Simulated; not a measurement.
# CH5ClN2OW: what the fields show

Input file:

```
crystal:
  periodic: [false, false, false]
  atoms:
    - {symbol: C, position_ang: [-0.494366, -0.987544, 1.747654]}
    - {symbol: Cl, position_ang: [-1.332786, 2.832485, -0.529999]}
    - {symbol: "N", position_ang: [-0.446297, -0.149184, 0.605908]}
    - {symbol: "N", position_ang: [0.523246, 0.233846, -2.119530]}
    - {symbol: O, position_ang: [1.688501, 1.661017, 0.219676]}
    - {symbol: W, position_ang: [0.202397, 1.106403, -0.417440]}
    - {symbol: H, position_ang: [-1.396470, -0.768415, 2.344157]}
    - {symbol: H, position_ang: [-0.553153, -2.045819, 1.440419]}
    - {symbol: H, position_ang: [0.391259, -0.862781, 2.395328]}
    - {symbol: H, position_ang: [1.238274, 0.559429, -2.766312]}
    - {symbol: H, position_ang: [0.184309, -0.684123, -2.389434]}
basis:
  gaussian:
    orbitals: def2-SVPD
hamiltonian:
  xc: pbe0
output:
  forces: true
  orbitals: {seedname: orbitals}
```

Command:

```sh
dft run input.yaml --threads 2 --pin off --max-ram 6090MiB --events-out events.jsonl --progress --plain --runs-dir runs
```

Geometry: PBE0-D4/def2-SVP; core potentials replace the inner electrons of W.

Computed with an electronic-structure code, isolated molecule in a Gaussian basis; Kohn-Sham density functional theory, functional PBE0.

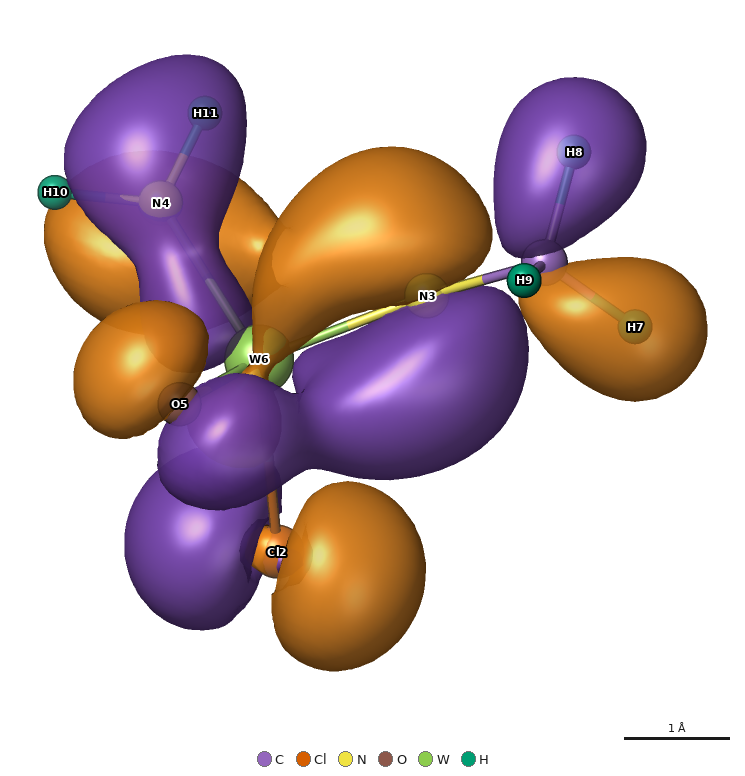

Figure 1. The HOMO−1 at ±0.08 Å⁻³ᐟ² (orange and purple are the two phases), seen at a tilt.

Question: Describe this orbital and give its energy.

Answer: It lies mainly on N3 (about 25 %), N4 (about 20 %), W6 (about 15 %), Cl2 (about 15 %) and O5 (about 10 %). Its energy is −8.03 eV.

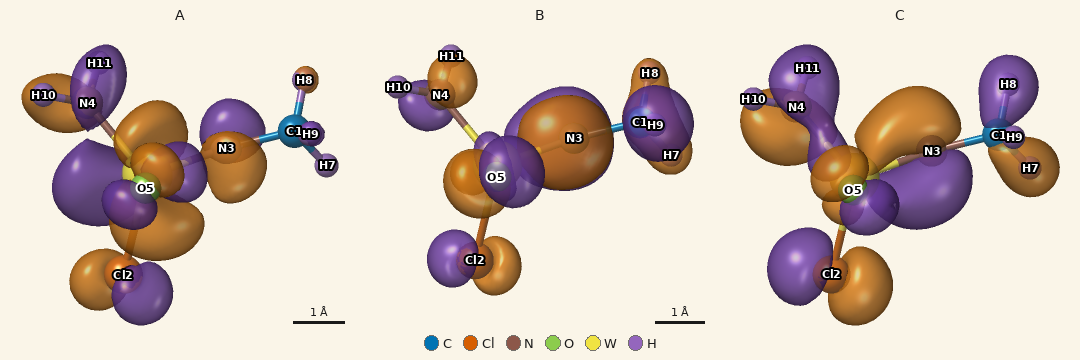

Figure 2. Three frontier orbitals at ±0.1 Å⁻³ᐟ² (orange and purple are the two phases), in no order.

Question: Which picture is the HOMO−1, the HOMO and the LUMO?

Answer: C is the HOMO−1 (−8.03 eV). By Hirshfeld shares it lies mainly on N3 (about 25 %), N4 (about 20 %), W6 (about 15 %), Cl2 (about 15 %) and O5 (about 10 %). B is the HOMO (−7.71 eV). Its weight (Hirshfeld) is mainly on N3 (about 40 %), O5 (about 15 %), W6 (about 15 %) and C1 (about 10 %). A is the LUMO (−1.54 eV). Its weight (Hirshfeld) is mainly on W6 (about 55 %), N4 (about 10 %), Cl2 (about 10 %), N3 (about 10 %) and O5 (about 5 %).

Question: What is the HOMO–LUMO gap?

Answer: 6.17 eV between the orbital energies.

Time and hardware: the run behind this (11 atoms in its input) took 9.3 s on 2 threads of Arm Neoverse V1. The host was shared, so the time is rough. The program was a development build.
